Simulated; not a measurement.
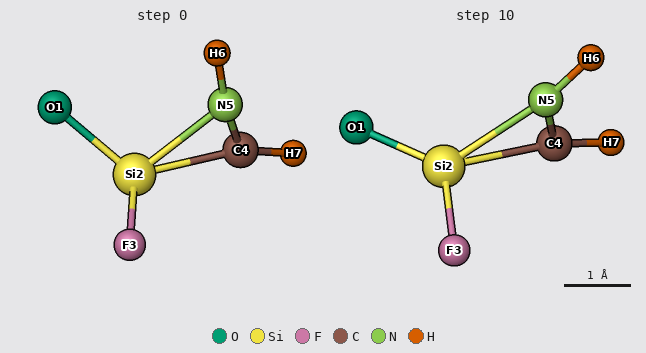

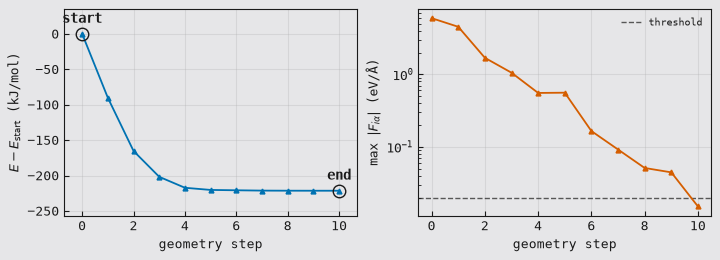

First and last geometry of a relaxation of CH2FNOSi, with the history of the run. The picture is a ball-and-stick view, seen at a tilt.

The run was meant to prepare an end point of a later path (hydrogen shift) calculation, from a guessed geometry; whether the relaxed structure still is that end point isn't judged here.

The calculation used RKS B3LYP/def2-SVP.

Input file:
```yaml
crystal:
  periodic: [false, false, false]
  atoms:
    - { symbol: O, position_ang: [-0.9022, -0.4192, 1.4593] }
    - { symbol: Si, position_ang: [0.1076, -0.6674, 0.2166] }
    - { symbol: F, position_ang: [1.5368, -0.903, 0.8073] }
    - { symbol: C, position_ang: [0.1196, 0.1523, -1.3243] }
    - { symbol: "N", position_ang: [0.1727, 1.0316, -0.459] }
    - { symbol: H, position_ang: [-0.00177, 1.86746, 0.13471] }
    - { symbol: H, position_ang: [-0.0098, 0.1485, -2.4053] }
basis:
  gaussian: { orbitals: def2-SVP }
hamiltonian:
  xc: b3lyp
relax:
  f_tol: 0.02
  max_steps: 50
output:
  orbitals: {}
```

Command:
```bash
dft run input.yaml --threads 2 --pin off --max-ram 3072MiB --backend cpu --events-out ev --progress --plain --runs-dir out
```

### Did the run converge, and what did it change?

It converged. H6 moves most after the best rigid fit: 0.79 Å. Largest moves by element: H 0.79 Å, O 0.64 Å, Si 0.32 Å, N 0.18 Å, C 0.18 Å, F 0.09 Å. Among the contacts that change: Si2–C4 1.745 → 1.850 Å, Si2–N5 1.830 → 1.927 Å, O1–Si2 1.620 → 1.529 Å, C4–N5 1.235 → 1.291 Å. Among the angles between lasting bonds that change: Si2–N5–H6 122.0° → 167.3°, C4–N5–H6 164.8° → 125.4°, O1–Si2–N5 99.4° → 125.0°. Over 10 geometry steps the energy falls by 221.5 kJ/mol. Largest force component: 6 eV/Å at the start, 0.015 eV/Å at the end.

Run time: the B3LYP/def2-SVP relaxation behind this (7 atoms in its input) took 8.9 s on 2 threads of AMD EPYC 9B45 (Zen 5), with a peak memory of 0.19 GiB. The host was shared, so the time is rough. The program was a development build.
